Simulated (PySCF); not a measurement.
## C6H15PSi: NMR shielding calculation

System: C6H15PSi, SMILES CC[C@@H]1[C@H]([SiH3])P1CC.
Method: GIAO PBE0/pcSseg-1 NMR shielding, non-relativistic, gas phase (PySCF 2.14.0).

The geometry comes from this level: GFN2-xTB. Figures and captions count atoms from 1; the log counts them from 0 in places.

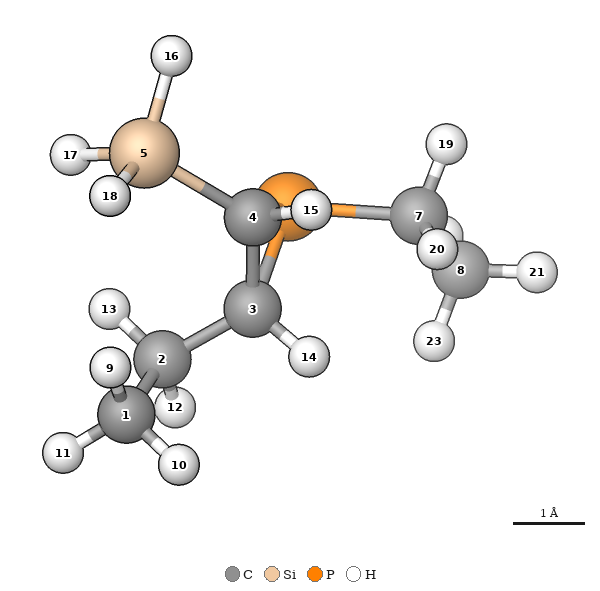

*The structure as given in the input (ball-and-stick view, seen at a tilt; atoms are numbered from 1 in the order of the input).*

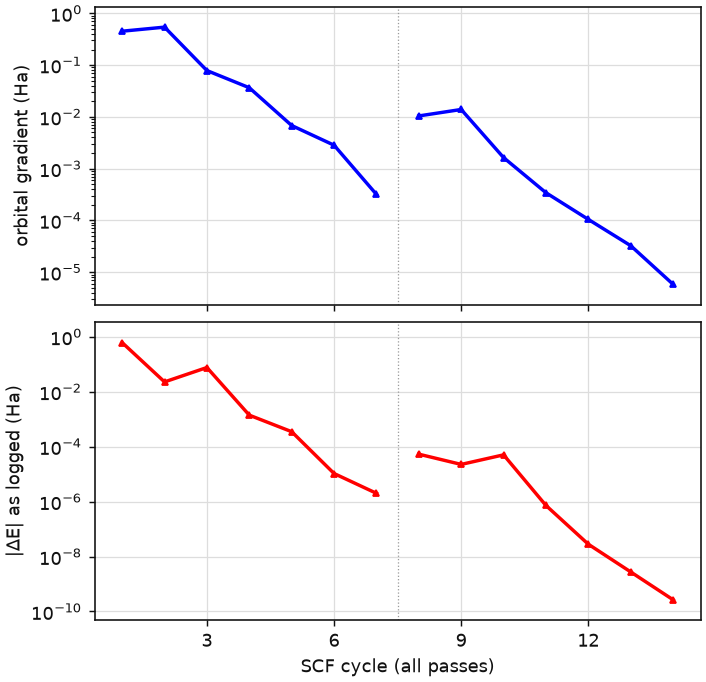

*Convergence of the self-consistent field: orbital gradient and size of the energy change against the SCF cycle. The dotted line marks the change from a coarse to the final integration grid.*

The first 7 cycles use a coarse grid, the final grid takes over at cycle 8, and the field converges after 14 cycles in all.

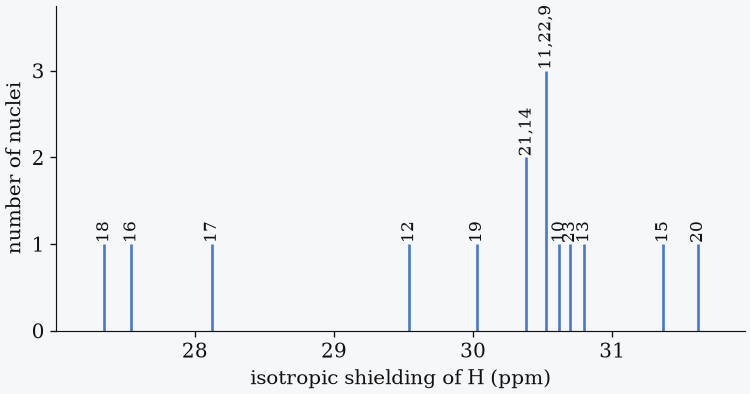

*Isotropic shieldings of the hydrogen nuclei in this fixed geometry, labelled by atom number; shielding grows to the right, so chemical shift grows to the left.*

The least shielded is H18 (27.3 ppm), the most shielded H20 (31.6 ppm).

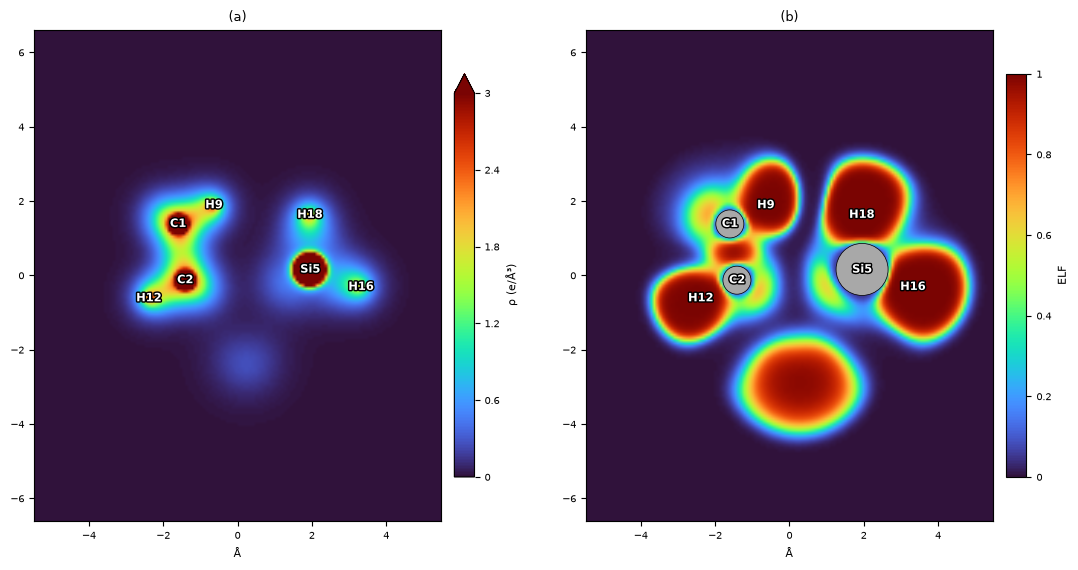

*(a) electron density; (b) ELF on the plane of atoms C1, C2 and H12. Grey discs, where drawn, cover atomic cores.*

The plane passes through C, Si and H nuclei. C–C (1.53 Å): ρ at the midpoint is about 1.6 e/Å³; the ELF peaks at about 0.95 between the atoms, as expected for localised, shared-pair bonding.

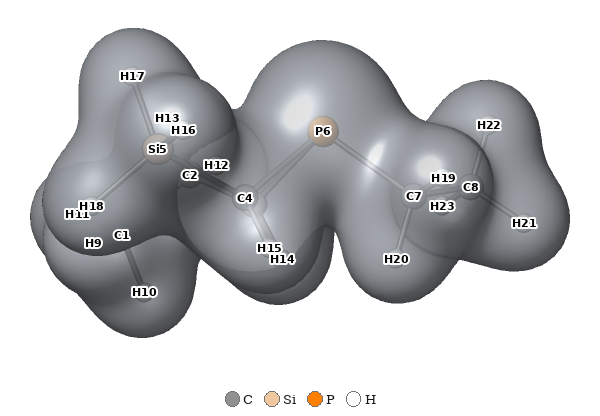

*Isosurface of the electron density at 0.1 e/Å³ (grey), seen from the side.*

At this value the surface is in one piece. On the grid the lowest density along these lines, outside the cores, is 1.6 e/Å³ (C–C, 1.51 Å), 0.94 e/Å³ (C–P, 1.85 Å), 0.77 e/Å³ (C–Si, 1.89 Å) and 1.9 e/Å³ (C–H, 1.09 Å).

The input and output of the run follow.

Input file
```
{"job": {"kind": "nmr", "xc": "PBE0", "basis": "pcSseg-1"}, "charge": 0, "multiplicity": 1}
C     -2.729068    -0.927221     0.371796
C     -1.556079    -0.823552    -0.598548
C     -0.300834    -0.354440     0.098168
C     -0.070076     1.101232     0.413840
Si    -1.237592     2.501617    -0.070716
P      1.056967     0.410093    -0.896538
C      2.535719    -0.076376     0.150691
C      3.171470    -1.363299    -0.362125
H     -2.961777     0.048412     0.791436
H     -2.488504    -1.605254     1.188713
H     -3.611883    -1.304697    -0.139201
H     -1.367247    -1.805188    -1.042785
H     -1.806908    -0.136400    -1.408085
H      0.028626    -1.050052     0.869342
H      0.429387     1.276705     1.364486
H     -0.470294     3.747827    -0.013382
H     -1.774428     2.322497    -1.418215
H     -2.335454     2.565649     0.902133
H      3.259178     0.742307     0.089308
H      2.235404    -0.186363     1.195957
H      4.049873    -1.618754     0.228545
H      3.474942    -1.249063    -1.401128
H      2.463825    -2.188697    -0.303614
```

The first line tells a small driver script what to run in PySCF; the rest is the geometry in Å.

Run as:
```bash
OMP_NUM_THREADS=1 python <driver script> task.json out
```

The program's output
```
coarse grid: 19064 points
cycle   1  E = -867.7848766021  dE =  6.147e-01  |g| = 4.511e-01  |ddm| = 4.242e+00
cycle   2  E = -867.7621047083  dE =  2.277e-02  |g| = 5.405e-01  |ddm| = 9.000e-01
cycle   3  E = -867.8382101956  dE = -7.611e-02  |g| = 7.840e-02  |ddm| = 5.891e-01
cycle   4  E = -867.8396136603  dE = -1.403e-03  |g| = 3.655e-02  |ddm| = 1.520e-01
cycle   5  E = -867.8399645265  dE = -3.509e-04  |g| = 6.814e-03  |ddm| = 4.312e-02
cycle   6  E = -867.8399750779  dE = -1.055e-05  |g| = 2.840e-03  |ddm| = 1.185e-02
cycle   7  E = -867.8399770834  dE = -2.006e-06  |g| = 3.189e-04  |ddm| = 3.415e-03
final grid: 171680 points
cycle   8  E = -867.8900185747  dE = -5.332e-05  |g| = 1.043e-02  |ddm| = 3.881e-02
cycle   9  E = -867.8899959778  dE =  2.260e-05  |g| = 1.390e-02  |ddm| = 2.300e-02
cycle  10  E = -867.8900463474  dE = -5.037e-05  |g| = 1.637e-03  |ddm| = 1.544e-02
cycle  11  E = -867.8900470720  dE = -7.246e-07  |g| = 3.435e-04  |ddm| = 2.427e-03
cycle  12  E = -867.8900471002  dE = -2.812e-08  |g| = 1.049e-04  |ddm| = 4.207e-04
cycle  13  E = -867.8900471029  dE = -2.757e-09  |g| = 3.260e-05  |ddm| = 1.785e-04
cycle  14  E = -867.8900471032  dE = -2.674e-10  |g| = 5.859e-06  |ddm| = 3.742e-05
converged SCF energy = -867.8900471032

GIAO shielding tensors (ppm)
atom      isotropic    diamagn.    paramagn.     s11        s22        s33       span
  0 C      168.317     247.366     -79.049    156.611    161.553    186.787     30.176
  1 C      156.515     246.392     -89.877    144.696    152.536    172.314     27.618
  2 C      151.441     256.519    -105.078    110.072    152.737    191.513     81.442
  3 C      174.667     262.103     -87.436    145.696    170.844    207.462     61.766
  4 Si     424.392     880.492    -456.100    398.119    406.111    468.945     70.826
  5 P      541.318     969.502    -428.184    302.504    394.813    926.638    624.134
  6 C      152.783     256.171    -103.388    124.702    154.185    179.461     54.759
  7 C      171.991     246.565     -74.574    160.766    166.689    188.518     27.753
  8 H       30.557      30.953      -0.396     25.046     31.302     35.323     10.278
  9 H       30.618      30.206       0.412     26.463     28.693     36.697     10.235
 10 H       30.489      27.833       2.656     25.738     27.038     38.692     12.954
 11 H       29.538      31.483      -1.945     23.069     29.557     35.987     12.918
 12 H       30.796      32.927      -2.131     26.097     30.719     35.571      9.474
 13 H       30.383      36.434      -6.051     24.269     29.585     37.296     13.028
 14 H       31.364      35.390      -4.026     24.287     28.970     40.834     16.547
 15 H       27.541      29.022      -1.481     23.515     25.496     33.612     10.097
 16 H       28.120      29.803      -1.683     24.277     26.813     33.269      8.992
 17 H       27.346      29.219      -1.874     22.957     25.684     33.396     10.439
 18 H       30.026      32.439      -2.413     24.365     29.157     36.554     12.189
 19 H       31.614      35.279      -3.665     26.239     32.014     36.589     10.350
 20 H       30.381      27.243       3.138     25.142     26.953     39.049     13.907
 21 H       30.525      29.298       1.227     26.049     28.678     36.846     10.797
 22 H       30.694      31.077      -0.382     25.384     31.143     35.556     10.172
```

Summary

| quantity | value |
| --- | --- |
| outcome | converged |
| total energy | −867.890047 hartree |
| HOMO | −7.00 eV |
| LUMO | 0.46 eV |
| dipole moment | 1.59 D |
| isotropic shielding, C | 151.4 to 174.7 ppm |
| isotropic shielding, Si | 424.4 ppm |
| isotropic shielding, P | 541.3 ppm |
| isotropic shielding, H | 27.3 to 31.6 ppm |
| hardware | 1 CPU thread, shared host |
| wall time | 56 s |
| peak memory | 1 GiB |

Hardware: one thread of Arm Neoverse V1. The machine was shared with other jobs.
